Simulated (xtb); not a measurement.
**Geometry relaxation, with input and output: CH6FNSn (part 1 of 2)**

- system: CH6FNSn, SMILES FC[NH][SnH3]
- method: GFN2-xTB, ddCOSMO solvent nitromethane (xtb 6.7.1)

The geometry was optimised with GFN2-xTB.

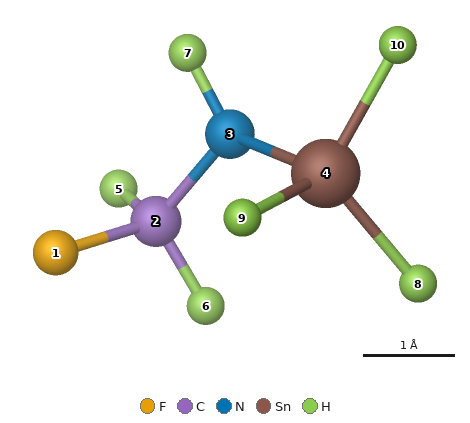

The starting structure (ball-and-stick view, seen at a tilt; atoms are numbered from 1 in the order of the input). Sticks mark near contacts.

Input (geo.gen)
```
10 C
 F C N Sn H
   1  1     -1.07598000      1.36205000      1.20061000
   2  2     -0.78483000      1.20973000     -0.15621000
   3  3      0.42378000      0.53414000     -0.37826000
   4  4      0.63094000     -1.42317000      0.09667000
   5  5     -0.76276000      2.22418000     -0.56622000
   6  5     -1.62443000      0.64745000     -0.57175000
   7  5      1.20773000      1.11073000     -0.10575000
   8  5     -0.49025000     -2.18443000     -0.85393000
   9  5      0.37490000     -1.78680000      1.70345000
  10  5      2.18401000     -1.74528000     -0.36561000
```

File .CHRG
```
0
```

File .UHF
```
0
```

Launch command:
```bash
xtb geo.gen --opt loose --dipole --gfn2 --cosmo nitromethane | tee out.txt
```

What the program printed
```
* xtb version 6.7.1
   ID    Z sym.   atoms
    1    9 F      1
    2    6 C      2
    3    7 N      3
    4   50 Sn     4
    5    1 H      5-10

           -------------------------------------------------
          |                Calculation Setup                |
           -------------------------------------------------

          program call               : xtb geo.gen --opt loose --dipole --gfn2 --cosmo nitromethane
          coordinate file            : geo.gen
          omp threads                :                     1

           -------------------------------------------------
          |                 G F N 2 - x T B                 |
           -------------------------------------------------

      * Hamiltonian:
        H0-scaling (s, p, d)           1.850000    2.230000    2.230000
        zeta-weighting                 0.500000
      * Dispersion:
        s8                             2.700000
        a1                             0.520000
        a2                             5.000000
        s9                             5.000000
      * Repulsion:
        kExp                           1.500000    1.000000
        rExp                           1.000000
      * Coulomb:
        alpha                          2.000000
        third order                    shell-resolved
        anisotropic                    true
        a3                             3.000000
        a5                             4.000000
        cn-shift                       1.200000
        cn-exp                         4.000000
        max-rad                        5.000000

      * Solvation model:               COSMO
        Solvent                        nitromethane
        Parameter file                 internal GFN2-xTB/ALPB+COSMO
        Dielectric constant                3.6562E+01
        Reference state                gsolv [1 M gas/solution]
        Free energy shift                  0.0000E+00 Eh       0.0000E+00 kcal/mol
        Temperature                        2.9815E+02 K
        Density                            1.1400E+00 kg/L
        Solvent mass                       6.1040E+01 g/mol
        vdW Radii scaling                  1.0000E+00
        Surface tension                    1.0000E-05 Eh       1.5569E+01 dyn/cm
        Grid points                               230 per atom

          ...................................................
          :                      SETUP                      :
          :.................................................:
          :  # basis functions                  28          :
          :  # atomic orbitals                  27          :
          :  # shells                           15          :
          :  # electrons                        26          :
          :  max. iterations                   250          :
          :  Hamiltonian                  GFN2-xTB          :
          :  restarted?                      false          :
          :  GBSA solvation                   true          :
          :  PC potential                    false          :
          :  electronic temp.          300.0000000     K    :
          :  accuracy                    1.0000000          :
          :  -> integral cutoff          0.2500000E+02      :
          :  -> integral neglect         0.1000000E-07      :
          :  -> SCF convergence          0.1000000E-05 Eh   :
          :  -> wf. convergence          0.1000000E-03 e    :
          :  Broyden damping             0.4000000          :
          :  net charge                          0          :
          :  unpaired electrons                  0          :
          ...................................................

 iter      E             dE          RMSdq      gap      omega  full diag
   1    -14.7672608 -0.147673E+02  0.674E+00    3.89       0.0  T
   2    -14.8752826 -0.108022E+00  0.141E+01    7.09       1.0  T
   3    -14.9605097 -0.852270E-01  0.114E+01    6.81       1.0  T
   4    -15.0019708 -0.414612E-01  0.493E+00    6.30       1.0  T
   5    -15.0273490 -0.253782E-01  0.443E-01    6.01       1.0  T
   6    -15.0271343  0.214728E-03  0.225E-01    6.09       1.0  T
   7    -15.0270932  0.411005E-04  0.874E-02    6.10       1.0  T
   8    -15.0270990 -0.583127E-05  0.307E-02    6.11       1.0  T
   9    -15.0271378 -0.387972E-04  0.797E-03    6.10       4.0  T
  10    -15.0271478 -0.100498E-04  0.197E-03    6.10      16.0  T
  11    -15.0271432  0.468277E-05  0.740E-04    6.10      42.8  T
  12    -15.0271430  0.136881E-06  0.237E-04    6.10     133.5  T
  13    -15.0271432 -0.178859E-06  0.668E-05    6.10     473.6  T

   *** convergence criteria satisfied after 13 iterations ***

         #    Occupation            Energy/Eh            Energy/eV
      -------------------------------------------------------------
         1        2.0000           -0.8182688             -22.2662
       ...           ...                  ...                  ...
         7        2.0000           -0.5329465             -14.5022
         8        2.0000           -0.4938676             -13.4388
         9        2.0000           -0.4776533             -12.9976
        10        2.0000           -0.4545637             -12.3693
        11        2.0000           -0.4495198             -12.2321
        12        2.0000           -0.4424825             -12.0406
        13        2.0000           -0.3976430             -10.8204 (HOMO)
        14                         -0.1733419              -4.7169 (LUMO)
        15                         -0.1555276              -4.2321
        16                         -0.1513498              -4.1184
        17                         -0.1390991              -3.7851
        18                         -0.0666338              -1.8132
       ...                                ...                  ...
        27                          0.6574289              17.8896
      -------------------------------------------------------------
                  HL-Gap            0.2243012 Eh            6.1035 eV
             Fermi-level           -0.2854924 Eh           -7.7686 eV

 SCC (total)                   0 d,  0 h,  0 min,  0.073 sec
 SCC setup                      ...        0 min,  0.001 sec (  0.746%)
 Dispersion                     ...        0 min,  0.000 sec (  0.048%)
 classical contributions        ...        0 min,  0.000 sec (  0.011%)
 integral evaluation            ...        0 min,  0.001 sec (  0.763%)
 iterations                     ...        0 min,  0.065 sec ( 89.376%)
 molecular gradient             ...        0 min,  0.004 sec (  6.152%)
 printout                       ...        0 min,  0.002 sec (  2.885%)

         :::::::::::::::::::::::::::::::::::::::::::::::::::::
         ::                     SUMMARY                     ::
         :::::::::::::::::::::::::::::::::::::::::::::::::::::
         :: total energy             -14.936979555517 Eh    ::
         :: w/o Gsasa/hb/shift       -14.926376287744 Eh    ::
         :: gradient norm              0.014792122505 Eh/a0 ::
         :: HOMO-LUMO gap              6.103545692559 eV    ::
         ::.................................................::
         :: SCC energy               -15.027139259448 Eh    ::
         :: -> isotropic ES            0.035337559255 Eh    ::
         :: -> anisotropic ES         -0.003339443597 Eh    ::
         :: -> anisotropic XC          0.001406146224 Eh    ::
         :: -> dispersion             -0.004878409941 Eh    ::
         :: -> Gsolv                  -0.016201719418 Eh    ::
         ::    -> Gelec               -0.005598451645 Eh    ::
         ::    -> Gsasa               -0.010603267773 Eh    ::
         ::    -> Ghb                  0.000000000000 Eh    ::
         ::    -> Gshift               0.000000000000 Eh    ::
         :: repulsion energy           0.090159703931 Eh    ::
         :: add. restraining           0.000000000000 Eh    ::
         :: total charge               0.000000000000 e     ::
         :::::::::::::::::::::::::::::::::::::::::::::::::::::

      -----------------------------------------------------------
     |                   =====================                   |
     |                        A N C O P T                        |
     |                   =====================                   |
     |               Approximate Normal Coordinate               |
     |                Rational Function Optimizer                |
      -----------------------------------------------------------

          ...................................................
          :                      SETUP                      :
          :.................................................:
          :   optimization level             loose          :
          :   max. optcycles                   200          :
          :   ANC micro-cycles                  20          :
          :   degrees of freedom                24          :
          :.................................................:
          :   RF solver                   davidson          :
          :   write xtbopt.log                true          :
          :   linear?                        false          :
          :   energy convergence         0.5000000E-04 Eh   :
          :   grad. convergence          0.4000000E-02 Eh/α :
          :   maximum RF displ.          1.0000000          :
          :   Hlow (freq-cutoff)         0.1000000E-01      :
          :   Hmax (freq-cutoff)         5.0000000          :
          :   S6 in model hess.         20.0000000          :
          ...................................................

generating ANC from exact Hessian ...
Using Lindh-Hessian (1995)
 Shifting diagonal of input Hessian by    9.2256555408685575E-003
 Lowest  eigenvalues of input Hessian
    0.000000    0.000000    0.000000    0.000000    0.000000    0.000000
    0.010000    0.011271    0.011680    0.012395    0.012922    0.013296
    0.017613    0.022451    0.051109    0.082546    0.090839    0.124051
 Highest eigenvalues
    0.346268    0.600984    1.076933    1.217594    1.327343    1.592503

........................................................................
.............................. CYCLE    1 ..............................
........................................................................

 iter      E             dE          RMSdq      gap      omega  full diag
   1    -15.0271432 -0.150271E+02  0.112E-05    6.10       0.0  T
   2    -15.0271432 -0.700958E-08  0.160E-05    6.10    1973.6  T
   3    -15.0271432  0.353072E-08  0.105E-05    6.10    3009.7  T
     SCC iter.                  ...        0 min,  0.009 sec
     gradient                   ...        0 min,  0.004 sec
 * total energy  :   -14.9369796 Eh     change       -0.2742890E-07 Eh
   gradient norm :     0.0147920 Eh/α   predicted     0.0000000E+00 (-100.00%)
   displ. norm   :     0.1044996 α      lambda       -0.4194071E-03
   maximum displ.:     0.0604162 α      in ANC's #4, #6, #7, ...

........................................................................
.............................. CYCLE    2 ..............................
........................................................................

 iter      E             dE          RMSdq      gap      omega  full diag
   1    -15.0261007 -0.150261E+02  0.554E-01    6.04       0.0  T
   2    -15.0265921 -0.491402E-03  0.273E-01    5.98       1.0  T
   3    -15.0267146 -0.122467E-03  0.252E-01    6.00       1.0  T
   4    -15.0268936 -0.178979E-03  0.105E-01    5.98       1.0  T
   5    -15.0268672  0.264109E-04  0.755E-02    5.98       1.0  T
   6    -15.0268741 -0.689619E-05  0.513E-03    5.98       6.2  T
   7    -15.0268876 -0.135483E-04  0.809E-04    5.98      39.1  T
   8    -15.0268894 -0.177444E-05  0.288E-04    5.98     109.8  T
   9    -15.0268897 -0.270577E-06  0.777E-05    5.98     406.9  T
  10    -15.0268897 -0.204870E-07  0.436E-05    5.98     724.6  T
     SCC iter.                  ...        0 min,  0.047 sec
     gradient                   ...        0 min,  0.004 sec
 * total energy  :   -14.9371717 Eh     change       -0.1921556E-03 Eh
   gradient norm :     0.0112636 Eh/α   predicted    -0.2119945E-03 (  10.32%)
   displ. norm   :     0.0447241 α      lambda       -0.1874734E-03
   maximum displ.:     0.0212837 α      in ANC's #4, #5, #8, ...

........................................................................
.............................. CYCLE    3 ..............................
........................................................................

 iter      E             dE          RMSdq      gap      omega  full diag
   1    -15.0269998 -0.150270E+02  0.156E-01    6.01       0.0  T
   2    -15.0270574 -0.576403E-04  0.810E-02    6.02       1.0  T
   3    -15.0271664 -0.108959E-03  0.543E-02    6.01       1.0  T
   4    -15.0271761 -0.975037E-05  0.110E-02    6.02       2.9  T
   5    -15.0271664  0.969899E-05  0.112E-02    6.02       2.8  T
   6    -15.0271550  0.114372E-04  0.471E-03    6.02       6.7  T
   7    -15.0271527  0.230283E-05  0.199E-03    6.02      15.9  T
   8    -15.0271526  0.798290E-07  0.218E-04    6.02     145.2  T
   9    -15.0271526  0.258721E-07  0.302E-05    6.02    1048.2  T
     SCC iter.                  ...        0 min,  0.040 sec
     gradient                   ...        0 min,  0.004 sec
 * total energy  :   -14.9373081 Eh     change       -0.1363363E-03 Eh
   gradient norm :     0.0069566 Eh/α   predicted    -0.9392572E-04 ( -31.11%)
   displ. norm   :     0.0390085 α      lambda       -0.1140669E-03
   maximum displ.:     0.0181589 α      in ANC's #6, #4, #1, ...

........................................................................
.............................. CYCLE    4 ..............................
........................................................................

 iter      E             dE          RMSdq      gap      omega  full diag
   1    -15.0269929 -0.150270E+02  0.106E-01    6.01       0.0  T
   2    -15.0271076 -0.114681E-03  0.694E-02    6.02       1.0  T
   3    -15.0272537 -0.146054E-03  0.354E-02    6.02       1.0  T
   4    -15.0272770 -0.233593E-04  0.964E-03    6.02       3.3  T
   5    -15.0272589  0.181171E-04  0.144E-02    6.02       2.2  T
   6    -15.0272460  0.129408E-04  0.462E-03    6.02       6.8  T
   7    -15.0272444  0.160119E-05  0.203E-03    6.02      15.6  T
   8    -15.0272447 -0.361100E-06  0.301E-04    6.02     105.2  T
   9    -15.0272447  0.820225E-07  0.953E-05    6.02     332.0  T
     SCC iter.                  ...        0 min,  0.040 sec
     gradient                   ...        0 min,  0.004 sec
 * total energy  :   -14.9373702 Eh     change       -0.6208808E-04 Eh
   gradient norm :     0.0019942 Eh/α   predicted    -0.5712049E-04 (  -8.00%)
   displ. norm   :     0.0310196 α      lambda       -0.1440552E-04
   maximum displ.:     0.0222895 α      in ANC's #6, #1, #8, ...

........................................................................
.............................. CYCLE    5 ..............................
........................................................................

 iter      E             dE          RMSdq      gap      omega  full diag
   1    -15.0271740 -0.150272E+02  0.125E-01    6.02       0.0  T
   2    -15.0272415 -0.675048E-04  0.729E-02    6.02       1.0  T
   3    -15.0273017 -0.602268E-04  0.295E-02    6.02       1.1  T
   4    -15.0273154 -0.137287E-04  0.101E-02    6.02       3.1  T
   5    -15.0273066  0.888199E-05  0.649E-03    6.02       4.9  T
   6    -15.0273013  0.524414E-05  0.427E-03    6.02       7.4  T
   7    -15.0273024 -0.109267E-05  0.215E-03    6.02      14.7  T
   8    -15.0273040 -0.163233E-05  0.228E-04    6.02     138.9  T
   9    -15.0273041 -0.339548E-07  0.980E-06    6.02    3228.0  T
  10    -15.0273041  0.761640E-08  0.508E-06    6.02    6227.6  T
     SCC iter.                  ...        0 min,  0.041 sec
     gradient                   ...        0 min,  0.004 sec
 * total energy  :   -14.9373752 Eh     change       -0.5061749E-05 Eh
   gradient norm :     0.0010764 Eh/α   predicted    -0.7204622E-05 (  42.33%)
   displ. norm   :     0.0237736 α      lambda       -0.9900004E-05
   maximum displ.:     0.0098732 α      in ANC's #8, #6, #1, ...

   *** GEOMETRY OPTIMIZATION CONVERGED AFTER 5 ITERATIONS ***
```

Timing: the xtb run behind this (10 atoms in its input) took 0.33 s of wall time on one thread of Arm Neoverse V1. The host was shared with other jobs, which can slow a run.
